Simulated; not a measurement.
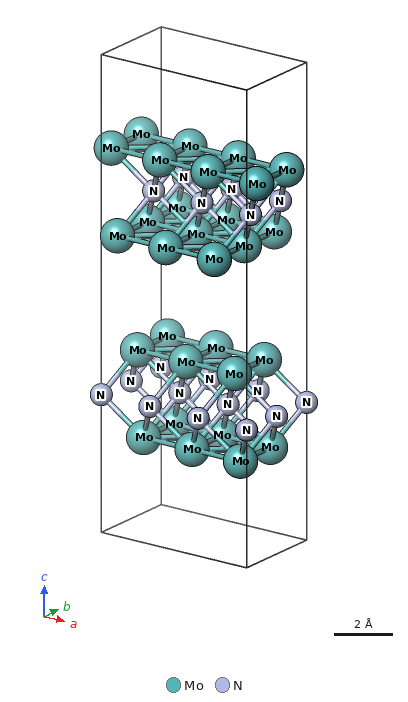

The structure (ball-and-stick view of the 3 × 2 repeat of the cell, with the vacuum cut short, seen slightly off an axis).

# Single-point calculation, with input and output: Mo2N

The run: single-point calculation of Mo2N (slab, 6 atoms in the cell). Method and program: DFT, PBE, dispersion d3bj, plane waves, PAW, PAW set soft_1.

The input:
```yaml
crystal:
  lattice:
    - [2.771671825, 0.0, 0.0]
    - [-1.3858359125, 2.4003382114, 0.0]
    - [0.0, 0.0, 23.14174696]
  atoms:
    - { symbol: Mo, position: [0.3333333333, 0.6666666667, 0.3163492148] }
    - { symbol: Mo, position: [0.6666666667, 0.3333333333, 0.1944537726] }
    - { symbol: "N", position: [0.0, 0.0, 0.2554014937] }
    - { symbol: Mo, position: [0.0, 1.3333333333, 0.6283772347] }
    - { symbol: Mo, position: [0.3333333333, 1.0, 0.5064817924] }
    - { symbol: "N", position: [-0.3333333333, 0.6666666667, 0.5674295135] }
basis:
  ecutwfc: 420
kpoints:
  mp_grid: { grid: [12, 12, 1] }
hamiltonian:
  xc: pbe
  pseudopotentials: { kind: paw, paw: { folder: soft_1 } }
  dispersion: d3bj
scf:
  occupations: { method: gaussian, width: 0.1 }
  NELM: 0.3
  max_iter: 100
output:
  forces: true
  eigenvalues: true
efield:
  axis: 3
  dipole_correction: true
  ramp_width: 0.04
```

Run on 2 threads of Arm Neoverse V2, 24 GiB of memory available, shared host.

Launched with:
```bash
dft run input.yaml --threads 2 --pin off --max-ram 6144MiB --backend cpu --events-out ev --progress --plain --runs-dir out
```

The program's output:
```
Error: YAML parse error: error: line 23 column 3: unknown field `NELM`, expected one of max_iter, algorithm, n_extra_bands, self_checks, convergence, lower_state_search, omitted_lower_state_checks, lower_solution_reach, mixing, occupations, eigensolver, initial_density, exx
  --> <input>:23:3
   |
21 | scf:
22 |   occupations: { method: gaussian, width: 0.1 }
23 |   NELM: 0.3
   |   ^ unknown field `NELM`, expected one of max_iter, algorithm, n_extra_bands, self_checks, convergence, lower_state_search, omitted_lower_state_checks, lower_solution_reach, mixing, occupations, eigensolver, initial_density, exx
24 |   max_iter: 100
25 | output:
   |
```

Outcome:

- outcome: refused by the program

What went wrong:

A setting was made wrong on purpose: a keyword of another program (`scf.NELM`). The program refused the input: “YAML parse error: error: line 23 column 3: unknown field `NELM`, expected one of max_iter, algorithm, n_extra_bands, self_checks, convergence, lower_state_search, omitted_lower_state_checks, lower_solution_reach, mixing, occupations, eigensolver, initial_density, exx --> <input>:23:3 | 21 | scf: 22 | occupations: { …”

The run behind this (6 atoms in its input) lasted 0.02 s of wall time on 2 threads of Arm Neoverse V2. The machine was shared, and the program was a development build.
